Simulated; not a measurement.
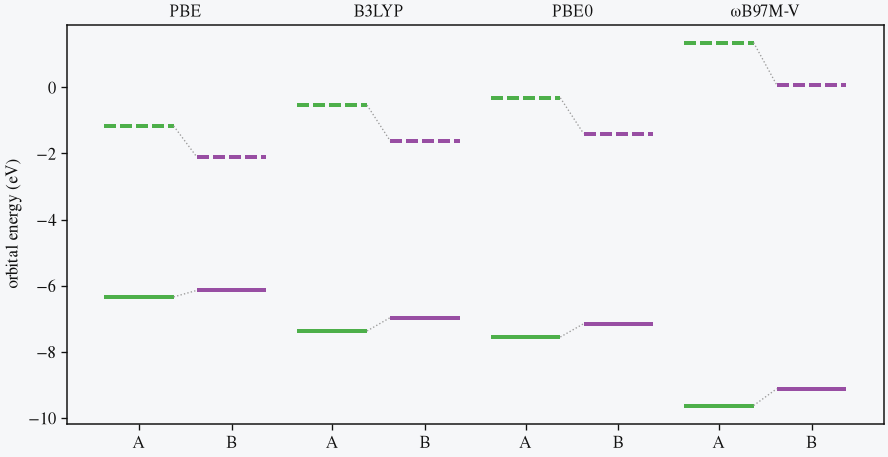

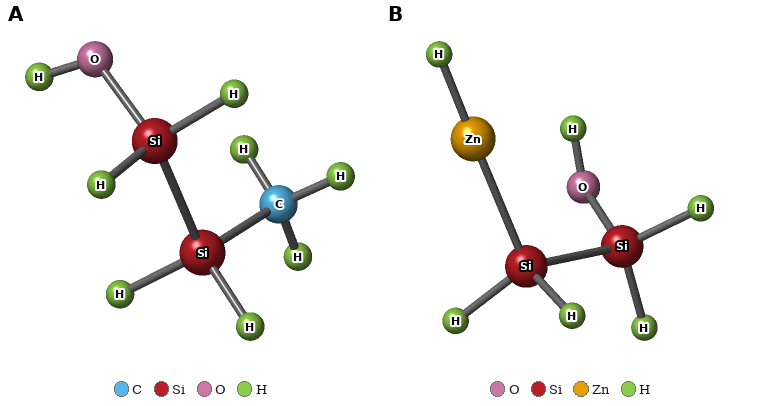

One change: A, CH₈OSi₂ (SMILES C[SiH2][SiH2]O), becomes B, ZnSi₂H₆O (SMILES O[SiH2][SiH2][ZnH]). CH₃ on Si is replaced by ZnH. HOMO (solid) and LUMO (dashed) computed in def2-TZVPP at PBE0-D4/def2-TZVP geometries, both minima by their frequencies, gas phase. Empty levels above zero depend strongly on the basis.

> What does the change do to HOMO and LUMO?

PBE: the HOMO rises by 0.20 eV, the LUMO falls by 0.94 eV, and the separation goes from 5.17 to 4.03 eV. B3LYP: the HOMO rises by 0.41 eV, the LUMO falls by 1.08 eV, and the separation goes from 6.83 to 5.34 eV. PBE0: the HOMO rises by 0.40 eV, the LUMO falls by 1.08 eV, and the separation goes from 7.23 to 5.75 eV. ωB97M-V: the HOMO rises by 0.51 eV, the LUMO falls by 1.28 eV, and the separation goes from 10.97 to 9.18 eV.

> Do the functionals agree on the effect?

They agree on the direction for both levels; the HOMO shift lies between 0.20 and 0.51 eV and the LUMO shift between −1.28 and −0.94 eV, while the separations themselves differ by up to 5.8 eV between functionals.

Known limits of this run: one conformer of each flexible molecule.
